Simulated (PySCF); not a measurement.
## Ra: atomic calculation

- system: Ra, configuration 1s2 2s2 2p6 3s2 3p6 3d10 4s2 4p6 4d10 4f14 5s2 5p6 5d10 6s2 6p6 7p2, multiplicity 3.
- method: unrestricted r2SCAN, aug-cc-pVTZ-X2C, spin-free X2C-1e, Gaussian nucleus (PySCF)

Input file:
```python
from pyscf import gto, scf, dft, mp, cc
import basis_set_exchange as bse
mol = gto.M(atom="Ra 0 0 0", charge=0, spin=2, symmetry="D2h",
            basis=gto.basis.parse(bse.get_basis("aug-cc-pVTZ-X2C", elements=["Ra"], fmt="nwchem")),
            nucmod="G")
mf = dft.UKS(mol, xc="R2SCAN").sfx2c1e()
mf.irrep_nelec = {'Ag': (12, 12), 'B1g': (3, 3), 'B2g': (3, 3), 'B3g': (3, 3), 'Au': (1, 1), 'B1u': (8, 7), 'B2u': (8, 7), 'B3u': (7, 7)}
mf.kernel()
```

The script is an equivalent of what the driver set up; the driver started from orbitals of its own, so the log can be shorter than this script's would be, and it computed the properties (radii, ⟨L²⟩, response) afterwards. It held the occupations shell by shell, which the script's counts by irreducible representation don't always enforce.

The program's output (extracts):
```
damping factor = 0
level_shift factor = 0
DIIS = <class 'pyscf.scf.diis.CDIIS'>
diis_start_cycle = 1
diis_space = 10
diis_damp = 0
SCF conv_tol = 1e-09
SCF conv_tol_grad = None
number electrons alpha = 45  beta = 43
XC functionals = R2SCAN
    J. W. Furness, A. D. Kaplan, J. Ning, J. P. Perdew, and J. Sun.,  J. Phys. Chem. Lett. 11, 8208-8215 (2020)
    J. W. Furness, A. D. Kaplan, J. Ning, J. P. Perdew, and J. Sun.,  J. Phys. Chem. Lett. 11, 9248-9248 (2020)
    J. W. Furness, A. D. Kaplan, J. Ning, J. P. Perdew, and J. Sun.,  J. Phys. Chem. Lett. 11, 8208-8215 (2020)
    J. W. Furness, A. D. Kaplan, J. Ning, J. P. Perdew, and J. Sun.,  J. Phys. Chem. Lett. 11, 9248-9248 (2020)
cycle= 1 E= -24978.3370797824  delta_E= -0.00421  |g|= 0.00808  |ddm|= 0.645
cycle= 2 E= -24978.3371440288  delta_E= -6.42e-05  |g|= 0.00319  |ddm|= 0.113
cycle= 3 E= -24978.3371504188  delta_E= -6.39e-06  |g|= 0.0003  |ddm|= 0.0215
cycle= 4 E= -24978.337150767  delta_E= -3.48e-07  |g|= 7.28e-05  |ddm|= 0.00322
cycle= 5 E= -24978.337150803  delta_E= -3.59e-08  |g|= 7.46e-06  |ddm|= 0.000923
cycle= 6 E= -24978.3371508031  delta_E= -1.64e-10  |g|= 1.43e-06  |ddm|= 0.000209
converged SCF energy = -24978.3371508031  <S^2> = 2.0001155  2S+1 = 3.000077
```

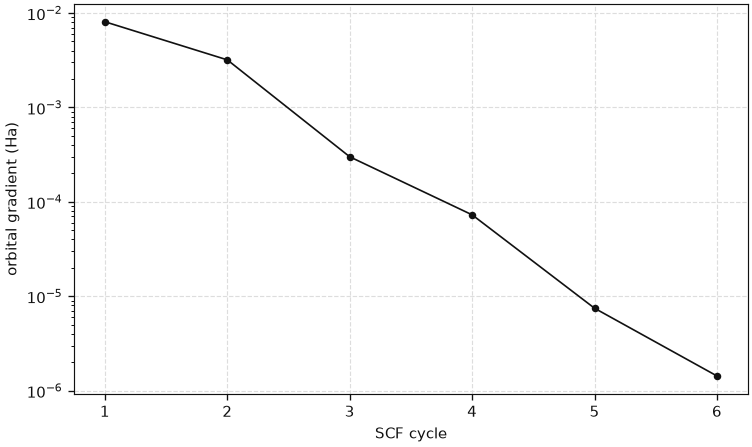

Convergence: orbital gradient against the SCF cycle. The residual falls at every step. It goes from 0.0081 to 1.4×10⁻⁶ in 6 steps.

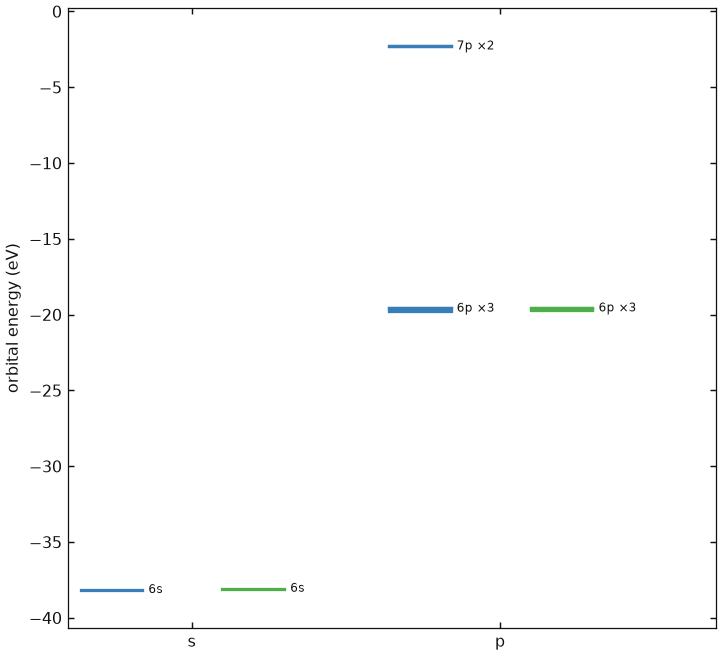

Orbital energies of the mean field, from the top down to −38.2 eV, by angular momentum, α spin at the left of each column and β at the right; ×n counts the orbitals under one label. Empty levels that the record names by l alone aren't drawn. The highest filled orbital is 7p α at −2.31 eV, the lowest empty one s α at −4.51 eV.

Summary:

| quantity | value |
| --- | --- |
| outcome | converged |
| total energy | −24978.3372 hartree |
| ⟨S²⟩ | 2.000 |
| ⟨L²⟩ | 2.03 |
| SCF iterations | 6 |
| hardware | 1 CPU thread, shared host |
| CPU time | 8.5 s (integrals apart) |

Remarks:

The driver held the occupations shell by shell, and empty s and d levels lie below the filled 7p. This is not the ground configuration of the species.
